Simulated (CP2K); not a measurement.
# CH6GaSi (SMILES [CH3][Ga][SiH3]): PM6

Aim: the vertical ionisation energy of CH6GaSi at PM6, from 2 runs. 

The calculation is run with CP2K 2026.2.

3 further runs of the same task are left out: 2 that didn't finish, 1 set aside as unsound or not needed.

### 1 The structure to begin with

CH6GaSi has 9 atoms, charge 0, and is taken as a doublet. SMILES: `[CH3][Ga][SiH3]`. The shape is that of a PBE0-D4/def2-TZVP optimisation.

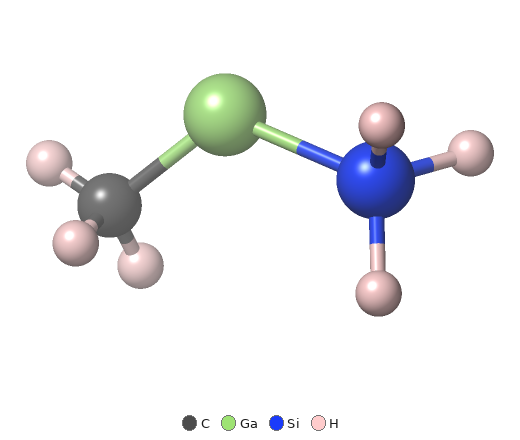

Viewed from a chosen angle; carbon dark grey, gallium green, silicon blue, hydrogen pink.

### 2 Energy and gradient at PM6

The input, qs.inp:

```
&FORCE_EVAL
    METHOD Quickstep
    &DFT
        MULTIPLICITY 2
        UNRESTRICTED_KOHN_SHAM T
        &QS
            METHOD PM6
            EPS_DEFAULT 1.0E-10
            &SE
                &COULOMB
                    CUTOFF [angstrom] 50
                    RC_RANGE [angstrom] 0
                &END COULOMB
                &EXCHANGE
                    CUTOFF [angstrom] 50
                    RC_RANGE [angstrom] 0
                &END EXCHANGE
            &END SE
        &END QS
        # cluster boundary conditions
        &POISSON
            PERIODIC NONE
            POISSON_SOLVER ANALYTIC
        &END POISSON
        &SCF
            SCF_GUESS ATOMIC
            EPS_SCF 1.0E-06
            MAX_SCF 30
            &OT
                MINIMIZER DIIS
                PRECONDITIONER FULL_ALL
            &END OT
            &OUTER_SCF
                EPS_SCF 1.0E-06
                MAX_SCF 8
            &END OUTER_SCF
        &END SCF
        &PRINT
            &MOMENTS
                PERIODIC F
                REFERENCE COM
                MAX_MOMENT 1
            &END MOMENTS
            &MO_CUBES
                NLUMO 1
                NHOMO -1
                WRITE_CUBE F
            &END MO_CUBES
            &HIRSHFELD OFF
            &END HIRSHFELD
        &END PRINT
    &END DFT
    &SUBSYS
        # box in angstrom
        &CELL
            ABC 13.9 14.5 14.4
            PERIODIC NONE
        &END CELL
        &COORD
            C     -0.932500     1.329700    -1.144900
            Ga     0.722200     0.829100    -0.157900
            Si     0.944900    -1.267800     1.096800
            H     -1.150000     0.556100    -1.887900
            H     -0.852800     2.293700    -1.646200
            H     -1.769800     1.360000    -0.440700
            H      2.116100    -2.019800     0.562300
            H     -0.230700    -2.189400     1.080800
            H      1.241100    -0.937900     2.520500
        &END COORD
        &TOPOLOGY
            &CENTER_COORDINATES
            &END CENTER_COORDINATES
        &END TOPOLOGY
    &END SUBSYS
    &PRINT
        &FORCES ON
        &END FORCES
    &END PRINT
&END FORCE_EVAL
&GLOBAL
    PROJECT_NAME qs
    RUN_TYPE ENERGY_FORCE
    PRINT_LEVEL MEDIUM
&END GLOBAL
```

Run with:

```console
$ OMP_NUM_THREADS=1 cp2k.psmp -i qs.inp -o qs.out
```

Standard output:

```text
CP2K| version string:                                       CP2K version 2026.2
[...]
 GLOBAL| Method name                                                        CP2K
[...]
 GLOBAL| Run type                                                   ENERGY_FORCE
[...]
                             - Atoms:                                          9
[...]
                             - Spherical basis functions:                     23
[...]
 Number of electrons:                                                          9
[...]
     1 OT DIIS     0.15E+00    0.0     0.16931384        -9.0915728893 -9.09E+00
[...]
    20 OT DIIS     0.15E+00    0.0     0.00000049       -12.3681026079 -1.85E-09
  *** SCF run converged in    20 steps ***
  Core-core repulsion energy [eV]:                            615.07640770622140
  Core Hamiltonian energy [eV]:                              -500.78195324502428
  Two-electron integral energy [eV]:                         -901.69528420282472
  Electronic energy [eV]:                                    -951.62959534643664
  Total energy [eV]:                                         -336.55318764021524
  Atomic reference energy [eV]:                               336.80109004544192
  Heat of formation [kcal/mol]:                                 5.71676572631218
[...]
 SE_DIPOLE| Moment [Debye]          0.86242211       0.58971302       0.04764108
 SE_DIPOLE| Derivative [a.u.]       0.00000000       0.00000000       0.00000000
 *** WARNING in qs_scf_post_se.F:140 :: Printing of MO cube files not ***
 *** implemented for Semi-Empirical method.                           ***
 ENERGY| Total FORCE_EVAL ( QS ) energy [hartree]            -12.368102607892325
 FORCES| Atomic forces [hartree/bohr]
 FORCES|   Atom     x               y               z               |f|
 FORCES|      1  1.28376816E-02 -5.97704276E-03  8.82452671E-03   1.66854242E-02
 FORCES|      2 -3.26043412E-03 -5.53987353E-02  2.91854546E-02   6.27012046E-02
 FORCES|      3 -2.39773601E-03  5.44699708E-02 -3.10254388E-02   6.27320071E-02
 FORCES|      4 -1.80038823E-03  1.70910843E-04 -3.47362638E-03   3.91620844E-03
 FORCES|      5 -1.16070736E-03  2.14598724E-03 -1.68746722E-03   2.96648756E-03
 FORCES|      6 -3.29047684E-03  2.11131294E-03  2.00421048E-05   3.90963961E-03
 FORCES|      7  1.63424452E-03 -9.37626631E-04 -2.33695527E-03   3.00187588E-03
 FORCES|      8 -2.07720642E-03  1.73574303E-03 -1.90217369E-03   3.30845208E-03
 FORCES|      9 -4.84977168E-04  1.67947978E-03  2.39563798E-03   2.96562582E-03
 FORCES| Sum     1.31838984E-16 -1.97758476E-16 -5.20417043E-17
 FORCES| Total atomic force                                       2.43306949E-16
[...]
```

Run time: 1.6 s. Hardware: 1 thread of Arm Neoverse N1, shared host; peak memory 0.14 GiB.

### 3 The singlet cation, same level

The input, molecule.inp:

```
&GLOBAL
    PROJECT molecule
    RUN_TYPE ENERGY_FORCE
    PRINT_LEVEL MEDIUM
&END

&FORCE_EVAL
    METHOD QUICKSTEP
    &DFT
        CHARGE 1
        ! Quickstep
        &QS
            METHOD PM6
            EPS_DEFAULT 1.0E-10
            &SE
                &COULOMB
                    CUTOFF [angstrom] 50
                    RC_RANGE [angstrom] 0
                &END
                &EXCHANGE
                    CUTOFF [angstrom] 50
                    RC_RANGE [angstrom] 0
                &END
            &END
        &END
        ! no periodic images
        &POISSON
            PERIODIC NONE
            POISSON_SOLVER ANALYTIC
        &END
        ! self-consistent field
        &SCF
            SCF_GUESS ATOMIC
            EPS_SCF 1.0E-06
            MAX_SCF 50
            &OT
                MINIMIZER DIIS
                PRECONDITIONER FULL_ALL
            &END
            &OUTER_SCF
                EPS_SCF 1.0E-06
                MAX_SCF 10
            &END
        &END
        ! extra output
        &PRINT
            &MOMENTS
                PERIODIC F
                REFERENCE COM
                MAX_MOMENT 1
            &END
            &MO_CUBES
                NLUMO 1
                NHOMO -1
                WRITE_CUBE F
            &END
            &HIRSHFELD OFF
            &END
        &END
    &END
    &SUBSYS
        ! vacuum box
        &CELL
            ABC 13.9 14.5 14.4
            PERIODIC NONE
        &END
        &COORD
            C     -0.932500     1.329700    -1.144900
            Ga     0.722200     0.829100    -0.157900
            Si     0.944900    -1.267800     1.096800
            H     -1.150000     0.556100    -1.887900
            H     -0.852800     2.293700    -1.646200
            H     -1.769800     1.360000    -0.440700
            H      2.116100    -2.019800     0.562300
            H     -0.230700    -2.189400     1.080800
            H      1.241100    -0.937900     2.520500
        &END
        &TOPOLOGY
            &CENTER_COORDINATES
            &END
        &END
    &END
    ! extra output
    &PRINT
        &FORCES ON
        &END
    &END
&END
```

Run with:

```console
$ OMP_NUM_THREADS=1 cp2k.psmp -i molecule.inp > molecule.out 2>&1
```

Standard output:

```text
CP2K| version string:                                       CP2K version 2026.2
[...]
 GLOBAL| Method name                                                        CP2K
[...]
 GLOBAL| Run type                                                   ENERGY_FORCE
[...]
                             - Atoms:                                          9
[...]
                             - Spherical basis functions:                     23
[...]
 Number of electrons:                                                         16
[...]
     1 OT DIIS     0.15E+00    0.0     0.36550350        -8.7642450047 -8.76E+00
[...]
     3 OT DIIS     0.15E+00    0.0     0.00000081       -12.1005148316 -4.10E-10
  *** SCF run converged in     3 steps ***
  Core-core repulsion energy [eV]:                            615.07640770622140
  Core Hamiltonian energy [eV]:                              -481.84385511319215
  Two-electron integral energy [eV]:                         -925.00861307643834
  Electronic energy [eV]:                                    -944.34816165141137
  Total energy [eV]:                                         -329.27175394518991
  Atomic reference energy [eV]:                               336.80109004544192
  Heat of formation [kcal/mol]:                               173.63062903902829
[...]
 SE_DIPOLE| Moment [Debye]          0.19427694       0.77307887      -0.34001355
 SE_DIPOLE| Derivative [a.u.]       0.00000000       0.00000000       0.00000000
 *** WARNING in qs_scf_post_se.F:140 :: Printing of MO cube files not ***
 *** implemented for Semi-Empirical method.                           ***
 ENERGY| Total FORCE_EVAL ( QS ) energy [hartree]            -12.100514831651623
 FORCES| Atomic forces [hartree/bohr]
 FORCES|   Atom     x               y               z               |f|
 FORCES|      1  4.04479629E-02 -2.04069860E-03  1.85487812E-02   4.45450271E-02
 FORCES|      2 -3.28973030E-02 -5.84246650E-02  1.81018678E-02   6.94503538E-02
 FORCES|      3  1.81296154E-02  2.64109760E-02 -6.62728475E-03   3.27130480E-02
 FORCES|      4 -2.59864733E-03 -2.03965947E-03 -7.22244561E-03   7.94209666E-03
 FORCES|      5 -6.57836747E-03  6.29241817E-03 -6.31482379E-03   1.10790994E-02
 FORCES|      6 -6.77392498E-03  3.35756024E-03  2.45869291E-03   7.95012209E-03
 FORCES|      7 -1.00010707E-03  5.88528722E-03 -6.68693376E-03   8.96392230E-03
 FORCES|      8 -5.93289918E-03  1.24077672E-02 -9.49685135E-03   1.67135324E-02
 FORCES|      9 -2.79632927E-03  8.15101428E-03 -2.76100262E-03   9.04884671E-03
 FORCES| Sum    -1.73472348E-16 -3.46944695E-16  2.04697370E-16
 FORCES| Total atomic force                                       4.38593536E-16
[...]
```

Wall time 1 s (1 thread of Arm Neoverse N1, shared host); peak memory 0.14 GiB.

### 4 Results

Level: PM6.

| quantity | value |
| --- | --- |
| doublet CH6GaSi: total energy | -12.36810 Eh |
| doublet CH6GaSi: dipole moment | 1.05 D |
| doublet CH6GaSi: heat of formation at this unrelaxed shape | 5.7 kcal/mol |
| doublet CH6GaSi: largest force on an atom | 3.226 eV/Å |
| singlet cation: total energy | -12.10051 Eh |
| singlet cation: heat of formation at this unrelaxed shape | 173.6 kcal/mol |
| singlet cation: largest force on an atom | 3.571 eV/Å |
| vertical ionisation energy (to the singlet cation) | 7.281 eV |

**Reading.** Removing an electron at fixed nuclei costs 7.28 eV (703 kJ/mol). The largest force (doublet CH6GaSi) is 3.23 eV/Å: the shape isn't a stationary point for this species at this level. Only the singlet of the ionised species was computed; a triplet could lie lower.
